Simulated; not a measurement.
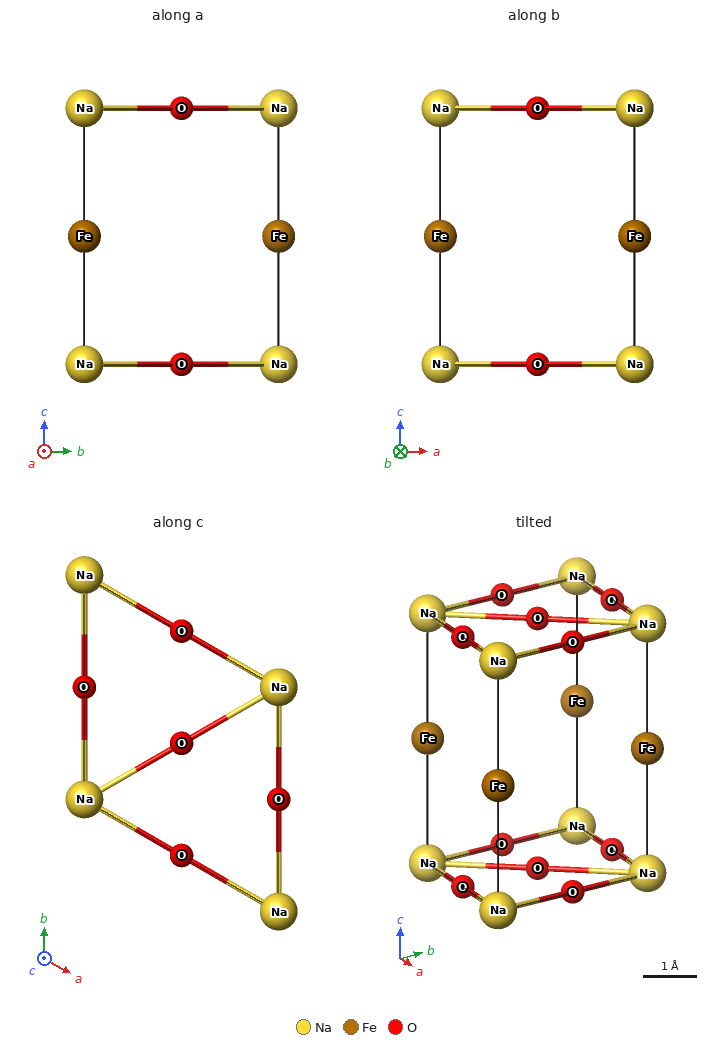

The figure gives a ball-and-stick picture of the atoms, viewed along the a axis, along the b axis, along the c axis and slightly off an axis. Thin lines show the conventional unit cell, with boundary atoms drawn in all their periodic places.

Lattice parameters: a = 4.297 Å, b = 4.297 Å, c = 4.904 Å, α = 90.00°, β = 90.00°, γ = 120.00°. Put a along x and b in the xy plane.

Reconstruct the structure as a POSCAR file.

```
Na Fe O
1.0
     4.297    0.000    0.000
    -2.149    3.722    0.000
     0.000    0.000    4.904
Na Fe O
1 1 3
Direct
  0.0000 0.0000 0.0000
  0.0000 0.0000 0.5000
  0.5000 0.0000 0.0000
  0.0000 0.5000 0.0000
  0.5000 0.5000 0.0000
```

The initial geometry was a random cell made by a generator, so it need not be a real form of the compound. Earlier steps of the study may have refined or changed the cell and positions. It was run through an electronic-structure code as a DFT input.

Timing: the PBE single point behind this (10 atoms in its input) took 42 s (wall time) on one thread of AMD EPYC 9R45 (Zen 5), with a peak memory of 0.74 GiB. The host was shared with other jobs. The program was a development build.
